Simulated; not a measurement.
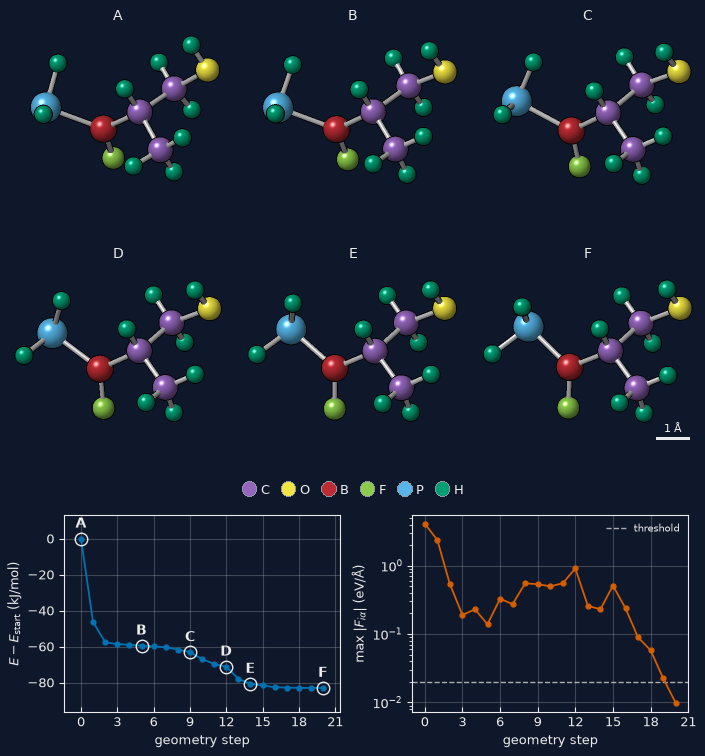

Frames of a relaxation of C₃H₉BFOP, marked on the history of the run. The picture is a ball-and-stick view, seen at a tilt.

The run prepares the start of a later molecular dynamics calculation, from a guessed geometry.

The calculation used RKS PBE-D4/STO-3G.

Input
```yaml
crystal:
  periodic: [false, false, false]
  atoms:
    - { symbol: C, position_ang: [-0.0923, -1.6449, -0.4499] }
    - { symbol: C, position_ang: [-0.0076, -0.1704, 0.0662] }
    - { symbol: C, position_ang: [1.4372, 0.2721, 0.1119] }
    - { symbol: O, position_ang: [2.2707, -0.5325, 1.0037] }
    - { symbol: B, position_ang: [-0.842, 0.8332, -0.8716] }
    - { symbol: F, position_ang: [-0.5091, 1.0092, -2.2528] }
    - { symbol: P, position_ang: [-2.2765, 1.8646, -0.1056] }
    - { symbol: H, position_ang: [-1.1723, -1.8828, -0.4989] }
    - { symbol: H, position_ang: [0.292, -1.672, -1.4414] }
    - { symbol: H, position_ang: [0.3922, -2.3072, 0.2325] }
    - { symbol: H, position_ang: [-0.437, -0.1307, 1.1156] }
    - { symbol: H, position_ang: [1.9496, 0.2042, -0.8668] }
    - { symbol: H, position_ang: [1.496, 1.3611, 0.4353] }
    - { symbol: H, position_ang: [1.9121, -0.2575, 1.9433] }
    - { symbol: H, position_ang: [-1.5416, 2.2814, 1.052] }
    - { symbol: H, position_ang: [-2.8942, 0.7497, 0.5708] }
basis:
  gaussian: { orbitals: STO-3G }
hamiltonian:
  xc: pbe
  dispersion: d4
relax:
  f_tol: 0.02
  max_steps: 40
scf:
  lower_state_search: "off"
```

Launched with:
```bash
dft run input.yaml --threads 1 --pin off --max-ram 2048MiB --backend cpu --events-out ev --progress --plain --runs-dir out
```

Describe the path.

After 20 geometry steps the energy has fallen by 83.0 kJ/mol. Largest force component: 4.1 eV/Å at the start, 0.0099 eV/Å at the end. H16 moves most after the best rigid fit: 1.90 Å. By element the largest moves are H 1.90 Å, F 1.16 Å, P 0.86 Å, B 0.34 Å, C 0.21 Å, O 0.17 Å. Some distances before and after: B5–F6 1.432 → 1.329 Å, C2–C3 1.512 → 1.592 Å, C1–H9 1.064 → 1.106 Å, C1–H10 1.067 → 1.108 Å. Among the angles between lasting bonds that change: H9–C1–H10 114.6° → 108.1°, C2–C1–H8 105.7° → 111.2°, C2–C3–H12 113.4° → 109.6°. Among other motions, groups turn about B5–P7 by about 95°, C2–B5 by about 45°. Cost: 45 s on 1 thread of Intel(R) Xeon(R) 6975P-C (Granite Rapids) (shared host), peak memory 0.19 GiB. From step 0 to 5: H10 moves most (0.27 Å), energy −59.5 kJ/mol. From step 5 to 9: H16 moves most (0.41 Å), energy −3.64 kJ/mol. From step 9 to 12: H16 moves most (0.57 Å), energy −8.05 kJ/mol. From step 12 to 14: H16 moves most (0.40 Å), energy −9.57 kJ/mol. From step 14 to 20: H16 moves most (0.34 Å), energy −2.26 kJ/mol.

```tsv
step	E − E(0), kJ/mol	largest force component, eV/Å
0	0.00	4.1098
1	-46.39	2.3783
2	-57.59	0.5397
3	-58.66	0.1903
4	-59.02	0.2300
5	-59.49	0.1392
6	-59.88	0.3285
7	-60.39	0.2738
8	-61.68	0.5524
9	-63.13	0.5361
10	-66.92	0.4995
11	-69.75	0.5529
12	-71.18	0.9119
13	-77.97	0.2582
14	-80.75	0.2306
15	-81.61	0.5112
16	-82.62	0.2375
17	-82.80	0.0893
18	-82.97	0.0580
19	-83.00	0.0225
20	-83.01	0.0099
```

Limits of the set-up: STO-3G is a minimal basis, so the numbers are rough.
